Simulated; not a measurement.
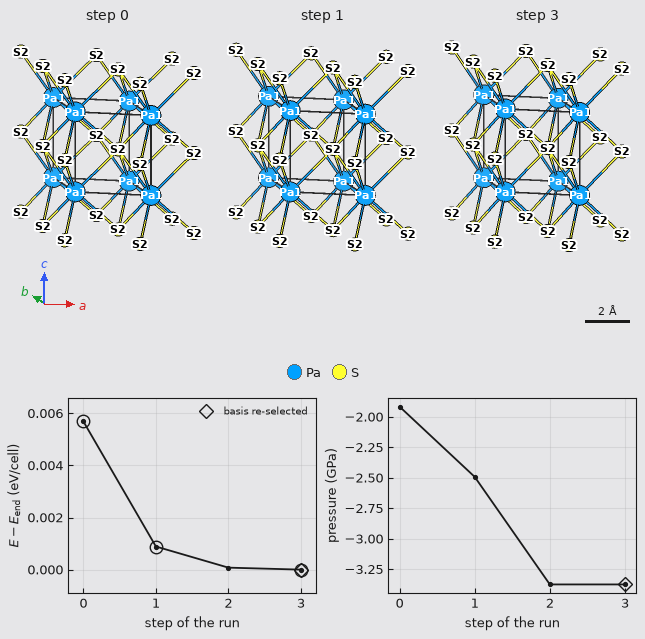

Frames of a relaxation of solid PaS (built on the WC type) (coarse preliminary run), marked on the history of the run. Style: ball-and-stick. Shown: the cell of the calculation, slightly off an axis.

Case: volume 21.115 Å^3/atom.

Theory: DFT PBEsol, scalar-relativistic, plane waves, PAW.

The input:
```yaml
crystal:
  lattice:
    - [3.5977036439, 0.0, 0.0]
    - [-1.7988518219, 3.1157027509, 0.0]
    - [0.0, 0.0, 3.7674647916]
  atoms:
    - { symbol: Pa, position: [0.0, 0.0, 0.0], spin: 0.38 }
    - { symbol: S, position: [0.6666666667, 0.3333333333, 0.5] }
basis:
  ecutwfc: 420
  ecutrho_ratio: 4
kpoints:
  mp_grid: { grid: [6, 6, 6] }
hamiltonian:
  xc: pbesol
scf:
  occupations: { method: gaussian, width: 0.05 }
output:
  forces: true
  stress: true
  eigenvalues: true
  populations: true
magnetization:
  spin_polarized: true
relax:
  f_tol: 0.04
  max_steps: 40
  cell: { stress_tol: 0.4, fix: [volume] }
```

Launched with:
```bash
dft run input.yaml --threads 4 --pin off --max-ram 4096MiB --backend cpu --events-out ev --progress --plain --runs-dir out
```

### Describe the path.

No atom moves by more than 0.005 Å relative to the cell. The drawn cell changes at constant volume: a = b 3.598 → 3.533 Å (−1.8 %), c 3.767 → 3.907 Å (+3.7 %). Near-neighbour distances that change, for instance: Pa1–Pa1 3.598 → 3.533 Å, Pa1–S2 2.804 → 2.824 Å. Bond angles that change, for instance: Pa1–S2–Pa1 84.4° → 87.5°, S2–Pa1–S2 84.4° → 87.5°, Pa1–S2–Pa1 79.8° → 77.4°. The space group stays P-6m2 (No. 187). Over 2 accepted moves (3 points after the start) the energy falls by 5.7 meV per cell of the calculation. All forces vanish by symmetry, so only the cell relaxes. Pressure: −1.92 GPa at the start and −3.37 GPa at the end. At 1 point the geometry stayed and the basis and grid were re-selected for the new cell (energy shift of 0.1 meV per cell of the calculation at most each time). The run took of the order of 60 core-seconds on a shared host. From step 0 to 1: energy −4.8 meV per cell of the calculation. From step 1 to 3: energy −0.9 meV per cell of the calculation.
